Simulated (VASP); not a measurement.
# States at the surface and inside: Ta(111)

A slab of 11 layers with Ta(111) faces, relaxed. A PBE calculation by VASP (a plane-wave cutoff of 320 eV and 9 × 9 × 1 k-points). The map gives each layer's density of states an atom. Energies come in steps of 0.2 eV.

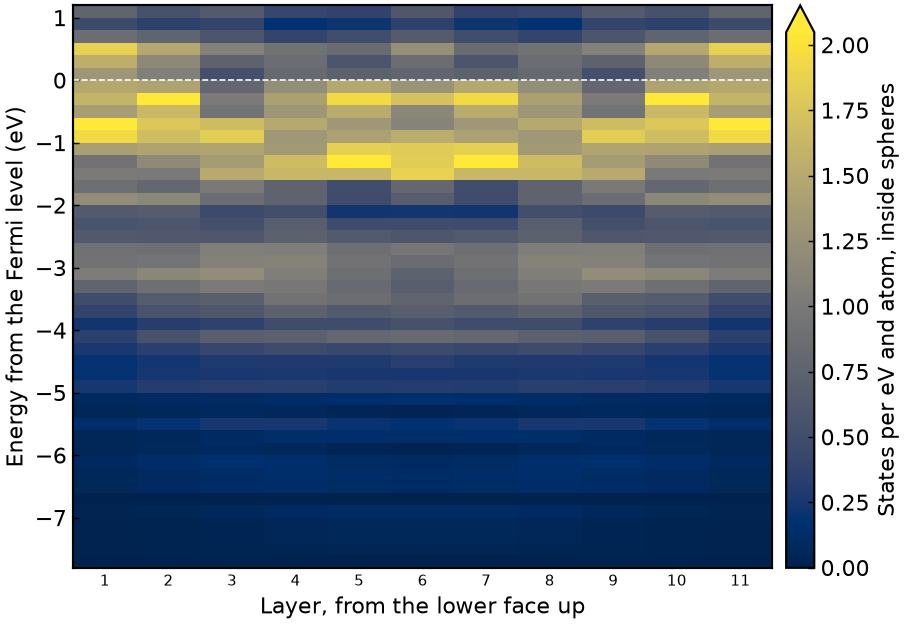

On average between 0 and 1 eV the outermost layers have 1.2 states per eV and atom, the middle layer 0.78. Spin–orbit coupling is left out.

The run (VASP, SCF, PBE, Ta, 11 atoms, k-mesh 9×9×1, cutoff 320 eV) took 55 s on 4 MPI ranks of Intel Xeon Platinum 8259CL at 2.50GHz (Skylake/Cascade Lake), shared host.
